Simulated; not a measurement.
**CmAs: single-point calculation**

The run: single-point calculation of CmAs (F-43m, 4 atoms in the cell). Method and program: DFT, PBE, plane waves, PAW, Ueff = 4 eV on Cm f.

The structure was built on a prototype by a generator; it need not be a known phase. The run did not end well. Figures and captions count atoms from 1; the log counts them from 0 in places.

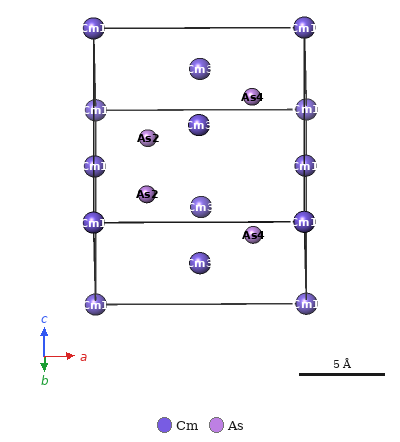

Figure 1. The structure as given in the input (ball-and-stick view of the cell 2 times as large as that of the calculation, set on its symmetry axes, seen at an oblique angle; atoms are numbered from 1 in the order of the input).

What the run reported

```csv
quantity,value
outcome,stopped at the time limit
space group (tolerance 0.01 Å),F-43m (216)
hardware,"2 threads of Arm Neoverse V1, 24 GiB of memory available, shared host"
wall time,83 s (CPU time 2.7 min)
peak memory,2 GiB
```

A setting was made wrong on purpose: a lattice typed in bohr (`crystal.lattice`). Numbers in bohr are read as ångström, so the cell is 1.89 times too large and the atoms hardly bond. The run was cut off by its time limit, so the output is incomplete. Warnings of the run: cancelled by the caller after 16 completed SCF iterations.

Input file
```yaml
crystal:
  lattice:
    - [0.0, 6.25829539, 6.25829539]
    - [12.51659077, 6.25829539, 6.25829539]
    - [12.51659077, 12.51659077, 0.0]
  atoms:
    - { symbol: Cm, position: [0.0, 0.0, 0.0], spin: 7.0 }
    - { symbol: As, position: [0.25, 0.25, 0.0] }
    - { symbol: Cm, position: [0.0, 0.0, 0.5], spin: -7.0 }
    - { symbol: As, position: [0.25, 0.25, 0.5] }
basis:
  ecutwfc: 420
  ecutrho_ratio: 4
kpoints:
  mp_grid: { grid: [6, 6, 3] }
hamiltonian:
  xc: pbe
  hubbard: { sites: [{ species: Cm, l: f, u_eff: 4.0 }] }
scf:
  occupations: { method: gaussian, width: 0.05 }
  max_iter: 100
output:
  forces: true
  stress: true
magnetization:
  spin_polarized: true
```

Command:
```bash
dft run input.yaml --threads 2 --pin off --max-ram 3072MiB --backend cpu --events-out ev --progress --plain --runs-dir out
```

The program's output
```
basis.fft_grid_basis auto: the FFT boxes are laid along the combinations [[1, 0, 0], [0, 1, -1], [-1, 1, 0]] of the cell's own vectors, 8.851, 8.851 and 12.517 Å long. The dense box has 60×60×90 points. Along the cell's own vectors, as sized, it would have 60×108×120, 2.40 times as many. basis.fft_grid_basis: typed keeps the cell's own vectors: state it where this run's energies or levels are differenced outside the engine with another run's, or held beside a run that keeps those vectors.
Cm: projections on atomic orbitals take those of the free atom [Xe 4f14 5d10] 5f7 6s2 6p6 6d1 7s2, of charge +0.00 (hamiltonian.pseudopotentials.projection_atoms); the dataset's partial waves leave at most 1.5e-4 of an orbital's norm unspanned inside its sphere
As: projections on atomic orbitals take those of the free atom [Ar] 3d10 4s2 4p3, of charge +0.00 (hamiltonian.pseudopotentials.projection_atoms); the dataset's partial waves leave at most 1.7e-6 of an orbital's norm unspanned inside its sphere
Engine: dft, aarch64-unknown-linux-gnu
Pseudopotentials: kind: paw
Pseudopotential: Cm, paw, valence charge 18, recommended cutoff 420 eV (normal), Cm.paw
Pseudopotential: As, paw, valence charge 15, recommended cutoff 420 eV (normal), As.paw
Functional definition: PBE
  parameter kappa = 0.804
  parameter beta = 0.06672455060314922
  exchange = pbe_x(kappa = kappa, mu = beta*pi^2/3)
  correlation = pbe_c(beta = beta)
Crystal: 4 atoms, lattice volume = 980.456 Å³
Basis set: ecut = 420 eV, 19185 PW (Γ), FFT grids on a1, a2−a3, −a1+a2, exchange–correlation on 120×120×180 points (8 copies of the dense FFT grid, shifted against one another)
Bands: 48, of which v1, the nominal top of the filled ones, is band 33 counted from 1 (32 counted from 0)
Symmetry: 8 space group operations
Space group: P-4m2 (ITA 115), of the structure as read, at distance tolerance 9.9e-5 Å
Magnetic group: BNS 115.290 (UNI 950), of the structure as read, at distance tolerance 9.9e-5 Å
k-points: 20 of 108 (time reversal used)
Non-local potential: Cm, projectors of the file, l = 0: 3, l = 1: 2, l = 2: 2, l = 3: 3
Non-local potential: As, projectors of the file, l = 0: 2, l = 1: 2, l = 2: 3, l = 3: 1
PAW form: soft (Blöchl's): semilocal exchange-correlation on the pseudo side does not see the compensation charge
PAW one-centre angular grid: Cm, 590 points (default); XC on 64 Gauss nodes
PAW one-centre angular grid: As, 590 points (default); XC on 64 Gauss nodes
Starting moments: Σ|m| = 14 μB on 2 of 4 sites
Starting magnetic order: antiferromagnet; a translation exchanges its spin sublattices: spin-degenerate at every k-point
Initial wavefunctions: pseudopotential atomic-orbital guess
Functional: x = pbe(κ = 0.804, μ = 0.2195149727645171), c = pbe(β = 0.06672455060314922)
SCF iter   1: F=—  HF=-42092.571234 eV  |F-HF|=—  |Δ(HF+E_count)|=         —  Δρ=1.49e-2 (↑1.49e-2 ↓1.49e-2)  dr2=5.79e1  dr2_m=1.82e-1  M=0.000 μB ∫|m|=14.244 μB  β_m=0.30  ethr=3.10e-3  ⟨swp⟩=5.0  Hψ=2911  notcnv=0  defer=18
Mixer restart at iter 1: flushing history
preconditioner: auto → Resta (q_TF=auto, 1.740 Å⁻¹)  ε∞=2.1  [insulator: Δε(μ)=0.590 eV  Ē_g=6.239 eV  σ=0.050 eV  W_gap=1.00  n_scr=98 (ndim 8)  ℏωp=6.5 eV  f_vac=0.587  D(μ)=0.00/eV (n_scr^D=0)  ε∞_Penn≈2.1  vacuum switching on, ρ_ref=2.8e-3 e/Å³]
spin=Collinear: Resta preconditioning applied to the charge; magnetization (m = ρ↑ − ρ↓) channel mixes plain (no charge-response kernel on spin).
SCF iter   2: F=—  HF=-42095.274230 eV  |F-HF|=—  |Δ(HF+E_count)|=    2.70e0  Δρ=2.67e-2 (↑2.67e-2 ↓2.67e-2)  dr2=1.29e2  dr2_m=2.04e0  M=0.000 μB ∫|m|=21.397 μB  β_m=0.19  ethr=3.10e-3  ⟨swp⟩=5.3  Hψ=2239  notcnv=0  defer=140  recentre
SCF iter   3: F=—  HF=-42087.408164 eV  |F-HF|=—  |Δ(HF+E_count)|=    7.87e0  Δρ=5.96e-3 (↑5.96e-3 ↓5.96e-3)  dr2=7.25e0  dr2_m=1.09e-1  M=0.000 μB ∫|m|=14.691 μB  β_m=0.20  ethr=3.10e-3  ⟨swp⟩=4.1  Hψ=2492  notcnv=0  defer=20
SCF iter   4: F=—  HF=-42086.632014 eV  |F-HF|=—  |Δ(HF+E_count)|=   7.76e-1  Δρ=4.04e-3 (↑4.04e-3 ↓4.04e-3)  dr2=2.33e0  dr2_m=6.58e-2  M=0.000 μB ∫|m|=14.451 μB  β_m=0.58  ethr=3.10e-3  ⟨swp⟩=1.7  Hψ=1149  notcnv=0  defer=24
SCF iter   5: F=—  HF=-42088.223903 eV  |F-HF|=—  |Δ(HF+E_count)|=    1.59e0  Δρ=2.15e-2 (↑2.15e-2 ↓2.15e-2)  dr2=8.47e1  dr2_m=1.34e0  M=0.000 μB ∫|m|=20.895 μB  β_m=0.48  ethr=3.10e-3  ⟨swp⟩=3.9  Hψ=1610  notcnv=0  defer=35  recentre
SCF iter   6: F=—  HF=-42086.479816 eV  |F-HF|=—  |Δ(HF+E_count)|=    1.74e0  Δρ=3.02e-3 (↑3.02e-3 ↓3.02e-3)  dr2=1.34e0  dr2_m=3.10e-2  M=0.000 μB ∫|m|=15.191 μB  β_m=0.46  ethr=3.10e-3  ⟨swp⟩=2.9  Hψ=1547  notcnv=0  defer=20
SCF iter   7: F=—  HF=-42086.452528 eV  |F-HF|=—  |Δ(HF+E_count)|=   2.73e-2  Δρ=3.05e-3 (↑3.05e-3 ↓3.05e-3)  dr2=6.97e-1  dr2_m=5.70e-2  M=0.000 μB ∫|m|=15.880 μB  β_m=0.48  ethr=2.03e-3  ⟨swp⟩=1.0  Hψ=960  notcnv=0  defer=20
SCF iter   8: F=—  HF=-42086.816020 eV  |F-HF|=—  |Δ(HF+E_count)|=   3.63e-1  Δρ=4.08e-3 (↑4.08e-3 ↓4.08e-3)  dr2=1.06e0  dr2_m=7.58e-2  M=0.000 μB ∫|m|=16.967 μB  β_m=0.72  ethr=1.06e-3  ⟨swp⟩=2.0  Hψ=1612  notcnv=0  defer=20
SCF iter   9: F=—  HF=-42086.962651 eV  |F-HF|=—  |Δ(HF+E_count)|=   1.47e-1  Δρ=1.95e-3 (↑1.95e-3 ↓1.95e-3)  dr2=4.39e-1  dr2_m=1.22e-2  M=0.000 μB ∫|m|=17.275 μB  β_m=0.84  ethr=1.06e-3  ⟨swp⟩=2.7  Hψ=1616  notcnv=0  defer=20
SCF iter  10: F=—  HF=-42086.898915 eV  |F-HF|=—  |Δ(HF+E_count)|=   6.37e-2  Δρ=1.93e-3 (↑1.93e-3 ↓1.93e-3)  dr2=1.85e-1  dr2_m=2.39e-2  M=0.000 μB ∫|m|=17.417 μB  β_m=0.76  ethr=6.66e-4  ⟨swp⟩=3.0  Hψ=1711  notcnv=0  defer=20
SCF iter  11: F=—  HF=-42086.966382 eV  |F-HF|=—  |Δ(HF+E_count)|=   6.75e-2  Δρ=2.30e-3 (↑2.30e-3 ↓2.30e-3)  dr2=5.03e-1  dr2_m=2.24e-2  M=0.000 μB ∫|m|=17.079 μB  β_m=0.32  ethr=2.81e-4  ⟨swp⟩=3.0  Hψ=1734  notcnv=0  defer=20  recentre
SCF iter  12: F=—  HF=-42086.987190 eV  |F-HF|=—  |Δ(HF+E_count)|=   2.08e-2  Δρ=1.32e-3 (↑1.32e-3 ↓1.32e-3)  dr2=1.58e-1  dr2_m=9.11e-3  M=0.000 μB ∫|m|=17.197 μB  β_m=0.82  ethr=2.81e-4  ⟨swp⟩=2.6  Hψ=1717  notcnv=0  defer=20
SCF iter  13: F=—  HF=-42087.088344 eV  |F-HF|=—  |Δ(HF+E_count)|=   1.01e-1  Δρ=1.52e-3 (↑1.52e-3 ↓1.52e-3)  dr2=6.84e-2  dr2_m=1.45e-2  M=0.000 μB ∫|m|=16.864 μB  β_m=0.98  ethr=2.39e-4  ⟨swp⟩=3.0  Hψ=2095  notcnv=0  defer=20
SCF iter  14: F=—  HF=-42087.165116 eV  |F-HF|=—  |Δ(HF+E_count)|=   7.68e-2  Δρ=1.74e-3 (↑1.74e-3 ↓1.74e-3)  dr2=7.59e-2  dr2_m=1.40e-2  M=0.000 μB ∫|m|=16.504 μB  β_m=0.99  ethr=1.04e-4  ⟨swp⟩=2.0  Hψ=1762  notcnv=0  defer=20
SCF iter  15: F=—  HF=-42087.303079 eV  |F-HF|=—  |Δ(HF+E_count)|=   1.38e-1  Δρ=1.31e-3 (↑1.31e-3 ↓1.31e-3)  dr2=1.17e-2  dr2_m=1.42e-2  M=0.000 μB ∫|m|=16.230 μB  β_m=0.99  ethr=1.04e-4  ⟨swp⟩=3.0  Hψ=2121  notcnv=0  defer=20
SCF iter  16: F=—  HF=-42087.356651 eV  |F-HF|=—  |Δ(HF+E_count)|=   5.36e-2  Δρ=1.46e-3 (↑1.46e-3 ↓1.46e-3)  dr2=1.05e-1  dr2_m=8.58e-3  M=0.000 μB ∫|m|=16.121 μB  β_m=0.31  ethr=1.77e-5  ⟨swp⟩=2.0  Hψ=1700  notcnv=0  defer=140  recentre
```

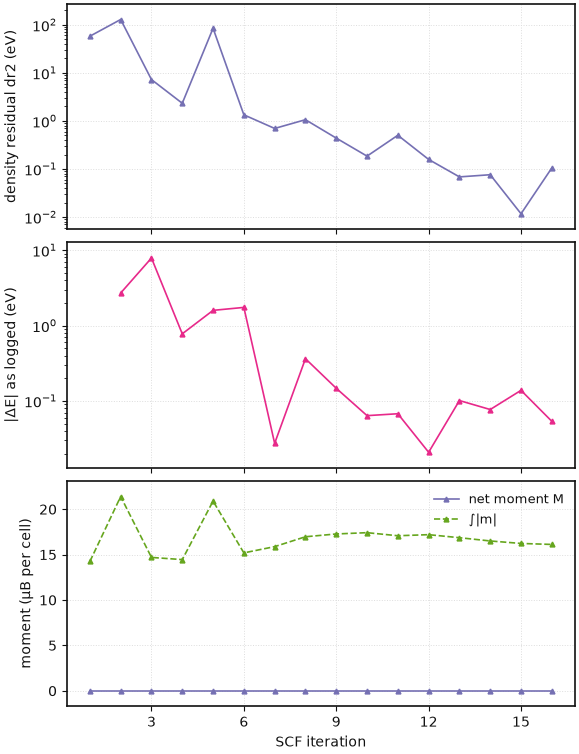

Figure 2. Convergence of the self-consistent field: density residual dr2, size of the energy change and magnetic moment against the SCF iteration. The run ended after 16 iterations. The net moment stays at 0.0 μB per cell.

```
Error: SIGTERM received: cancelled by the caller after 16 completed SCF iterations
```
